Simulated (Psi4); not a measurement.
# C2F4 (charge +1): single-point calculation

- system: C2F4, charge +1, multiplicity 2
- method: SCAN/cc-pVTZ, UKS (Psi4 1.11)

The geometry is that of the parent species in another charge or spin state. The geometry comes from this level: PBE0-D4/def2-TZVP.

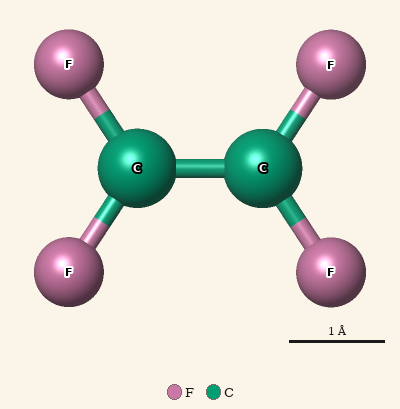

The structure as given in the input (ball-and-stick view, seen at a tilt).

### Input (input.in)
```
memory 1600 MB

molecule molecule1 {
  1 2
  F      1.169200    -1.134500    -0.708000
  C      0.202500    -0.640200     0.025700
  F     -0.337500    -1.520600     0.832300
  C     -0.188400     0.618800    -0.041100
  F      0.351500     1.499300    -0.847600
  F     -1.155200     1.113100     0.692600
  symmetry c1
}

set {
  reference            uks
  puream               true
  scf_type             df
  dft_radial_points    99
  dft_spherical_points 590
  maxiter              100
}

e_tot, wfn = energy('scan/cc-pVTZ', return_wfn=True)
```

Hardware: 1 thread of Intel Xeon @ 2.50GHz (Skylake/Cascade Lake), 16 GiB of memory available, shared host.

Command:
```bash
psi4 -n 1 input.in input.out
```

### Output
```
Psi4 1.11 release

   => Loading Basis Set <=

    Name: CC-PVTZ
    Role: ORBITAL
    Keyword: BASIS

         ---------------------------------------------------------
                                   SCF
                              UKS Reference
                        1 Threads,   1525 MiB Core
         ---------------------------------------------------------

  ==> Geometry <==

    Molecular point group: c1
    Full point group: C1

    Geometry (in Angstrom), charge = 1, multiplicity = 2:

       Center              X                  Y                   Z               Mass
    ------------   -----------------  -----------------  -----------------  -----------------
         F            1.162187999233    -1.123818999617    -0.700318999617    18.998403162730
         C            0.195487999233    -0.629518999617     0.033381000383    12.000000000000
         F           -0.344512000767    -1.509918999617     0.839981000383    18.998403162730
         C           -0.195412000767     0.629481000383    -0.033418999617    12.000000000000
         F            0.344487999233     1.509981000383    -0.839918999617    18.998403162730
         F           -1.162212000767     1.123781000383     0.700281000383    18.998403162730

  Running in c1 symmetry.

  Rotational constants: A =      0.18518  B =      0.10854  C =      0.06843 [cm^-1]
  Rotational constants: A =   5551.58657  B =   3253.94692  C =   2051.50183 [MHz]
  Nuclear repulsion =  245.555220689731556

  Charge       = 1
  Multiplicity = 2
  Electrons    = 47
  Nalpha       = 24
  Nbeta        = 23

  ==> Algorithm <==

  SCF Algorithm Type is DF.
  DIIS enabled.
  MOM disabled.
  Fractional occupation disabled.
  Guess Type is SAD.
  Energy threshold   = 1.00e-06
  Density threshold  = 1.00e-06
  Integral threshold = 1.00e-12

  ==> Primary Basis <==

  Basis Set: CC-PVTZ
    Blend: CC-PVTZ
    Number of shells: 60
    Number of basis functions: 180
    Number of Cartesian functions: 210
    Spherical Harmonics?: true
    Max angular momentum: 3

  ==> DFT Potential <==

   => LibXC <=

    Version 7.1.2

   => Composite Functional: SCAN <=

    Deriv               =              1
    GGA                 =           TRUE
    Meta                =           TRUE

    Exchange Hybrid     =          FALSE
    MP2 Hybrid          =          FALSE

   => Exchange Functionals <=

    1.0000   XC_MGGA_X_SCAN

   => Correlation Functionals <=

    1.0000   XC_MGGA_C_SCAN

   => LibXC Density Thresholds  <==

    XC_MGGA_C_SCAN:  1.00E-15
    XC_MGGA_X_SCAN:  1.00E-15

   => Molecular Quadrature <=

    Radial Scheme          =       TREUTLER
    Pruning Scheme         =           NONE
    Nuclear Scheme         =       TREUTLER

    Blocking Scheme        =         OCTREE
    BS radius alpha        =              1
    Pruning alpha          =              1
    Radial Points          =             99
    Spherical Points       =            590
    Total Points           =         334815
    Total Blocks           =           2433
    Max Points             =            256
    Max Functions          =            180
    Weights Tolerance      =       1.00E-15

   => Loading Basis Set <=

    Name: (CC-PVTZ AUX)
    Role: JKFIT
    Keyword: DF_BASIS_SCF

  ==> Integral Setup <==

  DFHelper Memory: AOs need 0.117 GiB; user supplied 0.117 GiB.
  SCF_SUBTYPE=INCORE selected. In-core MEM_DF algorithm will be used.
  Using in-core AOs.

  ==> MemDFJK: Density-Fitted J/K Matrices <==

    J tasked:                   Yes
    K tasked:                    No
    wK tasked:                   No
    Memory [MiB]:               120
    Algorithm:                 Core
    Schwarz Cutoff:           1E-12
    Mask sparsity (%):       4.9259
    Fitting Condition:        1E-10

   => Auxiliary Basis Set <=

  Basis Set: (CC-PVTZ AUX)
    Blend: CC-PVTZ-JKFIT
    Number of shells: 150
    Number of basis functions: 474
    Number of Cartesian functions: 576
    Spherical Harmonics?: true
    Max angular momentum: 4

  Cached 25.0% of DFT collocation blocks in 0.761 [GiB].

  Minimum eigenvalue in the overlap matrix is 5.1873987643E-04.
  Reciprocal condition number of the overlap matrix is 9.9039237470E-05.
    Using symmetric orthogonalization.

  ==> Pre-Iterations <==

  SCF Guess: Superposition of Atomic Densities via on-the-fly atomic UHF (no occupation information).

   -------------------------
    Irrep   Nso     Nmo
   -------------------------
     A        180     180
   -------------------------
    Total     180     180
   -------------------------

  ==> Iterations <==

                           Total Energy        Delta E     RMS |[F,P]|

   @DF-UKS iter SAD:  -475.45319659497204   -4.75453e+02   0.00000e+00
   @DF-UKS iter   1:  -475.18031711070574    2.72879e-01   1.72011e-03 ADIIS/DIIS
   @DF-UKS iter   2:  -475.17778975819658    2.52735e-03   1.79904e-03 ADIIS/DIIS
   @DF-UKS iter   3:  -475.19795978995688   -2.01700e-02   7.95411e-04 ADIIS/DIIS
   @DF-UKS iter   4:  -475.20505696501647   -7.09718e-03   8.99879e-05 DIIS
   @DF-UKS iter   5:  -475.20516899690239   -1.12032e-04   1.87846e-05 DIIS
   @DF-UKS iter   6:  -475.20517274843718   -3.75153e-06   2.39017e-06 DIIS
   @DF-UKS iter   7:  -475.20517282422946   -7.57923e-08   8.04263e-07 DIIS
  Energy and wave function converged.

  ==> Post-Iterations <==

   Electrons on quadrature grid:
      Nalpha   =   24.0000001354 ; deviation = 1.354e-07
      Nbeta    =   23.0000001238 ; deviation = 1.238e-07
      Ntotal   =   47.0000002592 ; deviation = 2.592e-07

   @Spin Contamination Metric:   2.710942877E-03
   @S^2 Expected:                7.500000000E-01
   @S^2 Observed:                7.527109429E-01
   @S   Expected:                5.000000000E-01
   @S   Observed:                5.000000000E-01

    Orbital Energies [Eh]
    ---------------------

    Alpha Occupied:

       1A    -24.848236     2A    -24.848223     3A    -24.848137
       4A    -24.848123     5A    -10.568038     6A    -10.567250
       7A     -1.572790     8A     -1.556463     9A     -1.512938
      10A     -1.501473    11A     -1.114029    12A     -0.916128
      13A     -0.877033    14A     -0.869664    15A     -0.831644
      16A     -0.821707    17A     -0.771137    18A     -0.728239
      19A     -0.714765    20A     -0.709184    21A     -0.701390
      22A     -0.695192    23A     -0.675906    24A     -0.560997

    Alpha Virtual:

      25A     -0.329856    26A     -0.271267    27A     -0.209800
      28A     -0.192988    29A      0.019635    30A      0.023493
      31A      0.026561    32A      0.042605    33A      0.066247
      34A      0.123848    35A      0.124987    36A      0.146526
      37A      0.192056    38A      0.278711    39A      0.296531
      40A      0.323481    41A      0.388132    42A      0.398576
      43A      0.439461    44A      0.540929    45A      0.555545
      46A      0.556889    47A      0.574221    48A      0.608240
      49A      0.619167    50A      0.635566    51A      0.657855
      52A      0.679433    53A      0.715616    54A      0.795931
      55A      0.807074    56A      0.845989    57A      0.889735
      58A      0.940473    59A      1.180846    60A      1.218902
      61A      1.358592    62A      1.386688    63A      1.389818
      64A      1.482206    65A      1.515821    66A      1.548841
      67A      1.587633    68A      1.589297    69A      1.618418
      70A      1.622707    71A      1.673609    72A      1.728130
      73A      1.758149    74A      1.791339    75A      1.837332
      76A      1.955832    77A      1.967889    78A      1.969711
      79A      2.005528    80A      2.060758    81A      2.170818
      82A      2.186871    83A      2.231363    84A      2.278734
      85A      2.325013    86A      2.344347    87A      2.344692
      88A      2.361651    89A      2.456752    90A      2.468001
      91A      2.611871    92A      2.663208    93A      2.664627
      94A      2.727807    95A      2.792925    96A      2.816290
      97A      2.839597    98A      2.863127    99A      2.903724
     100A      3.039099   101A      3.064488   102A      3.072569
     103A      3.106886   104A      3.201868   105A      3.243473
     106A      3.273839   107A      3.325610   108A      3.493160
     109A      3.586448   110A      3.658428   111A      3.734062
     112A      3.974057   113A      4.060658   114A      4.174230
     115A      4.395224   116A      4.400926   117A      4.456270
     118A      4.548606   119A      4.552337   120A      4.583194
     121A      4.595007   122A      4.708967   123A      5.010482
     124A      5.679488   125A      5.908503   126A      5.968165
     127A      6.646327   128A      6.653249   129A      6.655261
     130A      6.658112   131A      6.658280   132A      6.659137
     133A      6.661403   134A      6.671046   135A      6.673211
     136A      6.682693   137A      6.690752   138A      6.729743
     139A      6.799705   140A      6.832030   141A      6.847045
     142A      6.847126   143A      6.921001   144A      6.976312
     145A      7.024921   146A      7.032410   147A      7.049238
     148A      7.068861   149A      7.120838   150A      7.219770
     151A      7.302526   152A      7.319039   153A      7.570280
     154A      7.792328   155A      8.016757   156A      8.031749
     157A      8.065487   158A      8.099208   159A      8.099425
     160A      8.118931   161A      8.130890   162A      8.174336
     163A      8.263400   164A      8.530442   165A      8.539137
     166A      8.589625   167A      8.624126   168A      8.670141
     169A      8.742549   170A      8.756337   171A      8.882579
     172A      8.889713   173A      8.922462   174A      9.038914
     175A      9.390243   176A     10.969043   177A     11.133854
     178A     11.569054   179A     11.677906   180A     12.784090

    Beta Occupied:

       1A    -24.845005     2A    -24.844993     3A    -24.844906
       4A    -24.844892     5A    -10.563196     6A    -10.562421
       7A     -1.566081     8A     -1.550937     9A     -1.507122
      10A     -1.495364    11A     -1.084057    12A     -0.908870
      13A     -0.872953    14A     -0.865429    15A     -0.818354
      16A     -0.798025    17A     -0.751879    18A     -0.724160
      19A     -0.697731    20A     -0.695100    21A     -0.691840
      22A     -0.691318    23A     -0.671752

    Beta Virtual:

      24A     -0.499865    25A     -0.268394    26A     -0.260875
      27A     -0.179447    28A     -0.176407    29A      0.029182
      30A      0.032638    31A      0.035998    32A      0.045046
      33A      0.077490    34A      0.132867    35A      0.135180
      36A      0.164976    37A      0.196768    38A      0.283090
      39A      0.313341    40A      0.338730    41A      0.391248
      42A      0.419888    43A      0.442722    44A      0.549251
      45A      0.562119    46A      0.565772    47A      0.576159
      48A      0.611476    49A      0.627274    50A      0.637679
      51A      0.659442    52A      0.692062    53A      0.719022
      54A      0.798258    55A      0.819934    56A      0.850548
      57A      0.892003    58A      0.942957    59A      1.193557
      60A      1.221714    61A      1.369265    62A      1.394486
      63A      1.398589    64A      1.500267    65A      1.535435
      66A      1.576961    67A      1.595505    68A      1.596328
      69A      1.627087    70A      1.634549    71A      1.693756
      72A      1.737702    73A      1.770010    74A      1.784401
      75A      1.850685    76A      1.972360    77A      1.978375
      78A      1.990518    79A      2.019563    80A      2.076705
      81A      2.182584    82A      2.197444    83A      2.252677
      84A      2.296919    85A      2.341897    86A      2.353736
      87A      2.356415    88A      2.375366    89A      2.467985
      90A      2.495845    91A      2.637361    92A      2.672989
      93A      2.691818    94A      2.737657    95A      2.818243
      96A      2.824843    97A      2.861409    98A      2.880810
      99A      2.919044   100A      3.056276   101A      3.075447
     102A      3.094287   103A      3.120874   104A      3.221328
     105A      3.266427   106A      3.283391   107A      3.331119
     108A      3.514800   109A      3.597609   110A      3.673944
     111A      3.737691   112A      3.988897   113A      4.081292
     114A      4.169825   115A      4.423856   116A      4.428143
     117A      4.467552   118A      4.559907   119A      4.581594
     120A      4.602695   121A      4.610091   122A      4.715580
     123A      5.011289   124A      5.691373   125A      5.916622
     126A      5.982461   127A      6.662097   128A      6.674242
     129A      6.675747   130A      6.677478   131A      6.678972
     132A      6.679275   133A      6.680221   134A      6.686309
     135A      6.690740   136A      6.694761   137A      6.708867
     138A      6.741871   139A      6.824261   140A      6.841968
     141A      6.865249   142A      6.868422   143A      6.940538
     144A      7.000323   145A      7.030024   146A      7.038216
     147A      7.060890   148A      7.094363   149A      7.144072
     150A      7.221407   151A      7.327202   152A      7.330081
     153A      7.577348   154A      7.798341   155A      8.036364
     156A      8.043266   157A      8.085110   158A      8.118876
     159A      8.120768   160A      8.140748   161A      8.151921
     162A      8.193949   163A      8.276439   164A      8.555339
     165A      8.562385   166A      8.592540   167A      8.647826
     168A      8.696099   169A      8.744151   170A      8.763070
     171A      8.887712   172A      8.897701   173A      8.923570
     174A      9.047095   175A      9.400492   176A     10.987171
     177A     11.154572   178A     11.587513   179A     11.696895
     180A     12.793571

    Final Occupation by Irrep:
              A
    DOCC [    23 ]
    SOCC [     1 ]
    NA   [    24 ]
    NB   [    23 ]

  @DF-UKS Final Energy:  -475.20517282422946

   => Energetics <=

    Nuclear Repulsion Energy =            245.5552206897315557
    One-Electron Energy =               -1133.2726882278650464
    Two-Electron Energy =                 464.6642553314322868
    DFT Exchange-Correlation Energy =     -52.1519606175282533
    Empirical Dispersion Energy =           0.0000000000000000
    VV10 Nonlocal Energy =                  0.0000000000000000
    Total Energy =                       -475.2051728242294644

  UHF NO Occupations:
  HONO-2 :   22  A 1.9996527
  HONO-1 :   23  A 1.9995500
  HONO-0 :   24  A 1.0000000
  LUNO+0 :   25  A 0.0004500
  LUNO+1 :   26  A 0.0003473
  LUNO+2 :   27  A 0.0002207
  LUNO+3 :   28  A 0.0001669

Computation Completed

Properties will be evaluated at   0.000000,   0.000000,   0.000000 [a0]

Properties computed using the SCF density matrix

 Multipole Moments:

 ------------------------------------------------------------------------------------
     Multipole            Electronic (a.u.)      Nuclear  (a.u.)        Total (a.u.)
 ------------------------------------------------------------------------------------

 L = 1.  Multiply by 2.5417464519 to convert [e a0] to [Debye]
 Dipole X            :         -0.0001622            0.0000453           -0.0001169
 Dipole Y            :         -0.0001392           -0.0000226           -0.0001619
 Dipole Z            :          0.0002056           -0.0000226            0.0001829
 Magnitude           :                                                    0.0002708

 ------------------------------------------------------------------------------------

	total time  =         83 seconds =       1.38 minutes

    Psi4 run time: 0:01:22.74
```

### Summary

```tsv
quantity	value
outcome	converged
total energy	−475.205173 hartree
basis functions	180
⟨S²⟩	0.753
wall time	84 s
peak memory	1.1 GiB
```
